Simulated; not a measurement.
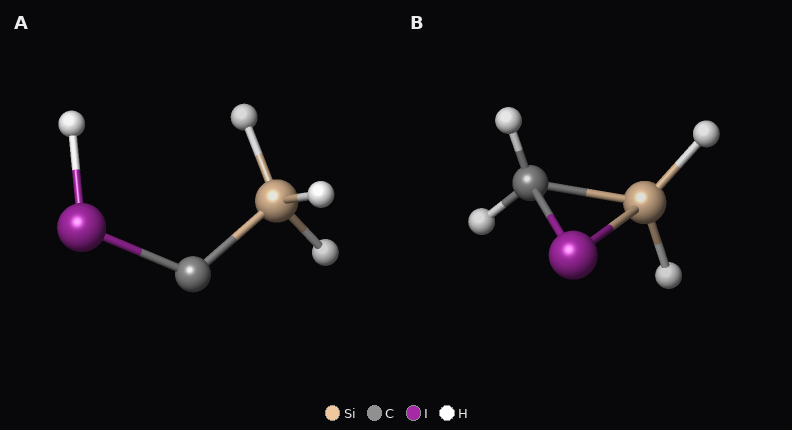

2 stationary structures of one formula. State: charge +1, singlet. Geometries: PBE0-D4/def2-TZVP. Electronic energies: PBE-D4/def2-TZVPP, without zero-point energy. No frequency run is at hand to confirm each as a minimum. Each is one conformer, not always the lowest.

> Rank them by energy, lowest first.

B is lowest (Cs); A lies 4.772 eV above it (C1).

Give E(B) − E(A) in eV at these levels too: ωB97M-V/def2-TZVPP; B3LYP-D4/def2-TZVPP; PBE0-D4/def2-TZVPP; r2SCAN-D4/def2-TZVPP; RHF-CCSD(T) (frozen core)/def2-TZVPP; PBE-D4/def2-TZVPP; PBE0-D4/def2-TZVP.

```tsv
level	E(B) − E(A) (eV)
ωB97M-V/def2-TZVPP	−5.037
B3LYP-D4/def2-TZVPP	−4.821
PBE0-D4/def2-TZVPP	−5.050
r2SCAN-D4/def2-TZVPP	−4.908
RHF-CCSD(T) (frozen core)/def2-TZVPP	−4.896
PBE-D4/def2-TZVPP	−4.772
PBE0-D4/def2-TZVP	−5.043
```

Run times: 14 timed runs behind this (inputs of 7 atoms) took 1.7 to 57 s of wall time each (median 3.4 s), on 2 threads of Arm Neoverse V2. The hosts were shared, so the times are rough. The program was a development build.
